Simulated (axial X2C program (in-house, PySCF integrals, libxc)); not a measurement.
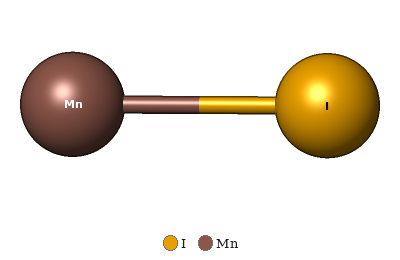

**Figure 1.** The molecule at the reference distance of 2.833 Å.

# Run report: IMn⁻, relativistic diatomic calculation

System: IMn⁻, single determinant with Ω = 5/2.
Method: PBE0, two-component X2C with atomic mean-field Coulomb and Gaunt terms, I dyall-acv3z, Mn dyall-acv3z (cores contracted) (axial X2C program (in-house, PySCF integrals, libxc)).

### The input
```
{"zs": [53, 25], "q": -1, "bas": ["dyall-acv3z", "dyall-acv3z"], "levels": ["PBE0", "HF", "M06"], "cc": true, "r0": 2.52, "thr": -2.0, "nmax": 90, "npts": 10, "nst": 2, "ntry": 6}
```

The line is the task of a batch: nuclear charges, charge, bases, the levels to run, a first guess of the distance and further settings. This report covers PBE0 with spin-orbit coupling. The log is that of the reference distance 2.833 Å, started from orbitals converged before.

Hardware: 1 thread of Intel Xeon @ 2.80GHz (Skylake/Cascade Lake), 24 GiB of memory available, shared host.

The run was one of a batch that the task file lists, launched with:
```bash
python <driver script> task.json out
```

### The program's output
```
two-component X2C + atomic mean field  PBE0
basis functions 264  fitting functions 1360  grid points 5804
iter        total energy     max residual
   1      -8270.565325590     9.75e-05
   2      -8270.565325613     1.92e-05
   3      -8270.565325628     5.27e-05
   4      -8270.565325629     6.30e-06
converged
one-electron -11850.14420784  Coulomb 3572.10209438  exact exchange -57.94552780  xc functional -177.44562751  nuclear repulsion 247.49728361  atomic mean-field constant -4.62934047
```

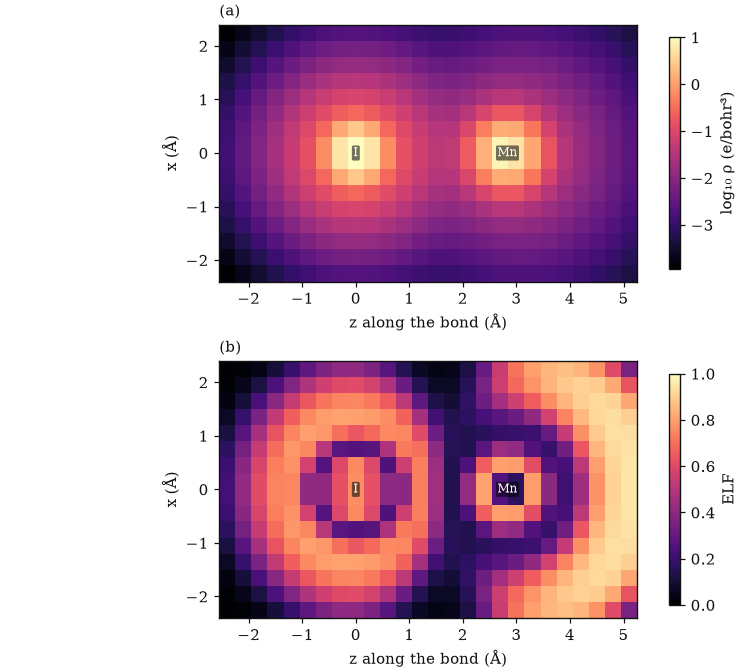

**Figure 2.** (a) electron density on a logarithmic scale; (b) electron localisation function, in a plane that holds the axis, at 2.83 Å, on points 0.3 Å apart (one half computed, the other mirrored); the structure near the nuclei is finer than these points.

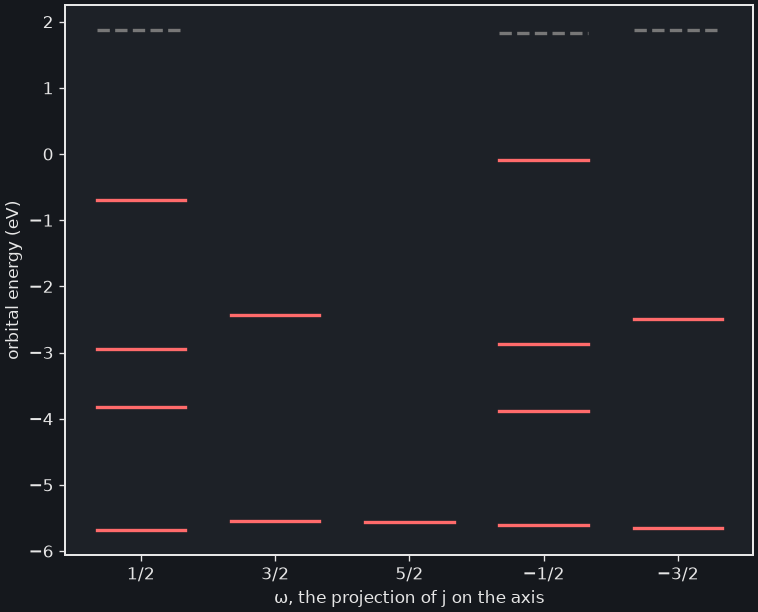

**Figure 3.** Orbital energies near the frontier at 2.83 Å, filled (solid) and empty (dashed). The highest filled spinor (−1/2; 62 % Mn s, 13 % Mn p) lies at −0.09 eV, the lowest empty one (−1/2; 93 % Mn p, 6 % Mn s) at 1.83 eV.

### Outcome

```tsv
quantity	value
outcome	not converged in a step after the SCF shown
wall time	13 s
peak memory	1 GiB
```

### What went wrong

The SCF whose log is shown converged, but a later step did not. The run therefore gave no full result.
